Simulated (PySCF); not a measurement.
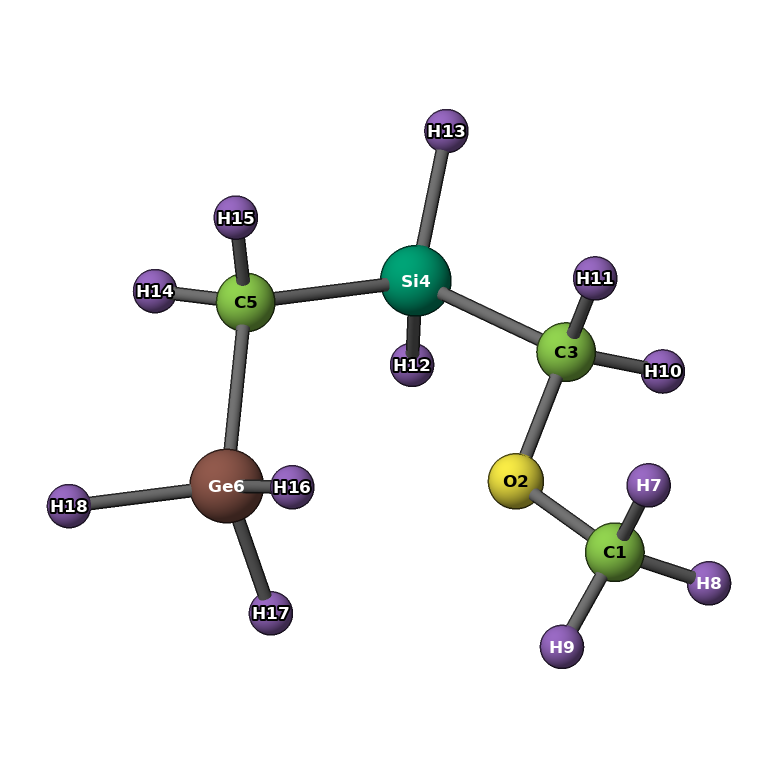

The questions are on isotropic NMR shieldings of the H atoms. The geometry was computed by an optimisation with GFN2-xTB. No frequency run is at hand to confirm it as a minimum. Method: GIAO PBE0/pcSseg-1 NMR shielding, non-relativistic, gas phase (PySCF 2.14.0).

List the isotropic NMR shieldings of the H atoms.

```json
{"atom": "H7", "σ (ppm)": "28.66"}
{"atom": "H8", "σ (ppm)": "28.46"}
{"atom": "H9", "σ (ppm)": "27.81"}
{"atom": "H10", "σ (ppm)": "28.41"}
{"atom": "H11", "σ (ppm)": "28.51"}
{"atom": "H12", "σ (ppm)": "27.40"}
{"atom": "H13", "σ (ppm)": "27.38"}
{"atom": "H14", "σ (ppm)": "31.80"}
{"atom": "H15", "σ (ppm)": "31.67"}
{"atom": "H16", "σ (ppm)": "28.14"}
{"atom": "H17", "σ (ppm)": "27.92"}
{"atom": "H18", "σ (ppm)": "27.99"}
```

The geometry is semi-empirical. Around Ge, Si such bond lengths and angles can be off by a tenth of an ångström or more and by several degrees, and values that hang on the shape move with them.

Timing: the PBE0/pcSseg-1 NMR shielding run behind this (18 atoms in its input) took 36 s of wall time on one thread of Arm Neoverse V1, with a peak memory of 0.8 GiB. The host was shared with other jobs, which can slow a run.
